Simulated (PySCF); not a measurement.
# HNCO (SMILES N=C=O) at CISD/STO-6G

What is the vertical singlet–triplet gap of HNCO at CISD/STO-6G? 

The calculation is run with PySCF 2.14.0.

6 further runs of the same task are left out: 6 set aside as unsound or not needed.

### Step 1. The structure to begin with

HNCO: 4 atoms, total charge 0, spin state singlet. As SMILES, `N=C=O`. Geometry: relaxed at PBE0-D4/def2-TZVP.

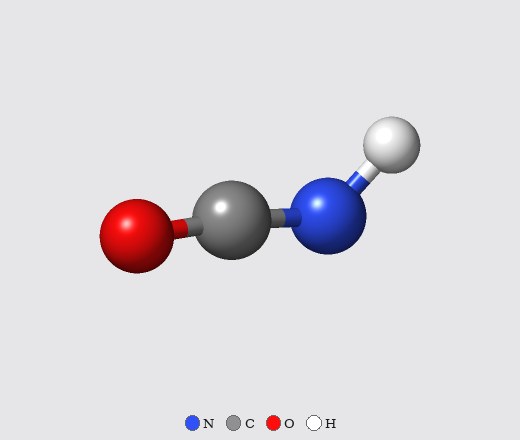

Viewed from a chosen angle; nitrogen blue, carbon grey, oxygen red, hydrogen white.

### Step 2. The energy at CISD/STO-6G

input.py

```python
# N=C=O
from pyscf import gto, scf, ci

system = gto.M(
    atom='''
N      0.954312    -0.738505    -0.798598
C     -0.873620     0.303868     0.087683
O     -2.762402     1.219251     0.724521
H      2.681521    -0.784614    -0.013606
''',
    charge=0,
    max_memory=1860,
    spin=0,
    verbose=4,
    basis='sto-6g',
    unit='bohr',
)

calc0 = scf.RHF(system)
calc0.conv_tol = 1e-10
calc0.kernel()
if not calc0.converged:
    calc0 = calc0.newton().run(calc0.mo_coeff, calc0.mo_occ)

cisd = ci.CISD(calc0, frozen=3)
cisd.kernel()
etot = cisd.e_tot
print(f'total energy: {etot:.8f} hartree')
```

Command:

```console
OMP_NUM_THREADS=1 python input.py
```

What it wrote:

```text
PySCF version 2.14.0

[INPUT] num. atoms = 4
[INPUT] num. electrons = 22
[INPUT] charge = 0
[INPUT] spin (= nelec alpha-beta = 2S) = 0
[INPUT] symmetry False subgroup None
[INPUT] Mole.unit = bohr
[INPUT] Symbol           X                Y                Z      unit          X                Y                Z       unit  Magmom
[INPUT]  1 N      0.505000162507  -0.390800016150  -0.422599862286 AA    0.954312000000  -0.738505000000  -0.798598000000 Bohr   0.0
[INPUT]  2 C     -0.462299795004   0.160800020728   0.046399845385 AA   -0.873620000000   0.303868000000   0.087683000000 Bohr   0.0
[INPUT]  3 O     -1.461800185800   0.645199843591   0.383400002033 AA   -2.762402000000   1.219251000000   0.724521000000 Bohr   0.0
[INPUT]  4 H      1.418999803803  -0.415199848169  -0.007199985132 AA    2.681521000000  -0.784614000000  -0.013606000000 Bohr   0.0

nuclear repulsion = 59.4805911151334
number of shells = 10
number of NR pGTOs = 96
number of NR cGTOs = 16
basis = sto-6g
ecp = {}

******** <class 'pyscf.scf.hf.RHF'> ********
method = RHF
initial guess = minao
damping factor = 0
level_shift factor = 0
DIIS = <class 'pyscf.scf.diis.CDIIS'>
diis_start_cycle = 1
diis_space = 8
diis_damp = 0
SCF conv_tol = 1e-10
SCF conv_tol_grad = None
SCF max_cycles = 50
direct_scf = True
direct_scf_tol = 1e-13
Set gradient conv threshold to 1e-05
Initial guess from minao.
init E= -167.928010772732
  HOMO = -0.277436840820972  LUMO = 0.193345229444568  gap/eV = 12.81063
cycle= 1 E= -166.993855913959  delta_E= 0.934  |g|= 0.62  |ddm|= 3.02
  HOMO = -0.299523752853691  LUMO = 0.255215287861149  gap/eV = 15.09522
cycle= 2 E= -167.069239834301  delta_E= -0.0754  |g|= 0.371  |ddm|= 1.05
  HOMO = -0.336761434553608  LUMO = 0.279620911923412  gap/eV = 16.77262
cycle= 3 E= -167.103637231121  delta_E= -0.0344  |g|= 0.0584  |ddm|= 0.419
  HOMO = -0.343249067637643  LUMO = 0.284439763165956  gap/eV = 17.08028
cycle= 4 E= -167.104727843699  delta_E= -0.00109  |g|= 0.0204  |ddm|= 0.0908
  HOMO = -0.343227281226697  LUMO = 0.284436756729394  gap/eV = 17.07961
cycle= 5 E= -167.104954309768  delta_E= -0.000226  |g|= 0.0061  |ddm|= 0.0394
  HOMO = -0.343456393652775  LUMO = 0.284529418156146  gap/eV = 17.08836
cycle= 6 E= -167.10501849388  delta_E= -6.42e-05  |g|= 0.00231  |ddm|= 0.0286
  HOMO = -0.343768112181962  LUMO = 0.285122880533959  gap/eV = 17.11300
cycle= 7 E= -167.105029665845  delta_E= -1.12e-05  |g|= 0.000519  |ddm|= 0.0154
  HOMO = -0.343807661394385  LUMO = 0.285065390975548  gap/eV = 17.11251
cycle= 8 E= -167.105030055818  delta_E= -3.9e-07  |g|= 8.75e-05  |ddm|= 0.00296
  HOMO = -0.343799591700349  LUMO = 0.285080179278494  gap/eV = 17.11269
cycle= 9 E= -167.105030062347  delta_E= -6.53e-09  |g|= 2.16e-05  |ddm|= 0.000303
  HOMO = -0.34379641502286  LUMO = 0.285077889571555  gap/eV = 17.11254
cycle= 10 E= -167.105030062801  delta_E= -4.54e-10  |g|= 3.74e-06  |ddm|= 8.71e-05
  HOMO = -0.343795806785658  LUMO = 0.28507857458249  gap/eV = 17.11254
cycle= 11 E= -167.105030062812  delta_E= -1.12e-11  |g|= 8.32e-07  |ddm|= 1.51e-05
  HOMO = -0.343795764014828  LUMO = 0.285078583332613  gap/eV = 17.11254
Extra cycle  E= -167.105030062812  delta_E= -2.56e-13  |g|= 4.27e-07  |ddm|= 1.38e-06
converged SCF energy = -167.105030062812

******** <class 'pyscf.ci.cisd.RCISD'> ********
CISD nocc = 8, nmo = 13
frozen orbitals 3
max_cycle = 50
direct = 0
conv_tol = 1e-09
max_cycle = 50
max_space = 12
lindep = 0
nroots = 1
Init t2, MP2 energy = -0.196666096751736
RCISD converged
E(RCISD) = -167.2929416380692  E_corr = -0.1879115752572043
total energy: -167.29294164 hartree
```

Run time: 0.66 s. Hardware: 1 thread of Arm Neoverse V2, shared host; peak memory 0.1 GiB.

### Step 3. The triplet

input.py

```python
from pyscf import gto, ci

mol = gto.M(
    atom='''
N        0.505000      -0.390800      -0.422600
C       -0.462300       0.160800       0.046400
O       -1.461800       0.645200       0.383400
H        1.419000      -0.415200      -0.007200
''',
    max_memory=1860,
    basis='sto-6g',
    spin=2,
    verbose=3,
)

mf = mol.UHF()
mf.conv_tol = 1e-10
mf.kernel()
if not mf.converged:
    mf = mf.newton().run(mf.mo_coeff, mf.mo_occ)

cisd = ci.CISD(mf, frozen=3)
cisd.kernel()
energy = cisd.e_tot
print('E = %.10f Eh' % energy)
```

Command:

```console
OMP_NUM_THREADS=1 python input.py
```

What it wrote:

```text
WARN: HOMO 0.193345261511775 >= LUMO -0.277436753529528

converged SCF energy = -166.944798640857  <S^2> = 2.1543634  2S+1 = 3.101202
E(UCISD) = -167.0848731129145  E_corr = -0.1400744720570998
E = -167.0848731129 Eh
```

It took 0.89 s on 1 thread of Arm Neoverse V2, shared host; peak memory 0.12 GiB.

### Step 4. What came out

At CISD/STO-6G, 3 core orbitals frozen:

| quantity | value |
| --- | --- |
| singlet: total energy | -167.29294 Eh |
| singlet: dipole moment (Hartree–Fock density) | 1.83 D |
| singlet: HOMO energy (Hartree–Fock orbitals) | -9.36 eV |
| singlet: LUMO energy (Hartree–Fock orbitals) | 7.76 eV |
| singlet: HOMO–LUMO gap (Hartree–Fock orbitals) | 17.11 eV |
| singlet: correlation energy (3 core orbitals frozen) | -187.9 mEh |
| triplet: total energy | -167.08487 Eh |
| triplet: dipole moment (Hartree–Fock density) | 1.61 D |
| triplet: HOMO energy (Hartree–Fock orbitals) (highest over α and β) | -4.00 eV |
| triplet: LUMO energy (Hartree–Fock orbitals) (lowest over α and β) | 4.31 eV |
| triplet: correlation energy (3 core orbitals frozen) | -140.1 mEh |
| triplet: ⟨S²⟩ of the reference determinant | 2.154 |
| vertical energy of the triplet above the singlet | 5.662 eV |

What this shows: At this shape the triplet lies 5.66 eV (546 kJ/mol) above the singlet. In a minimal basis such a difference can be off by several eV, whatever the method. ⟨S²⟩ (triplet) is 2.15 where a pure triplet has 2.00: the reference is spin-contaminated.
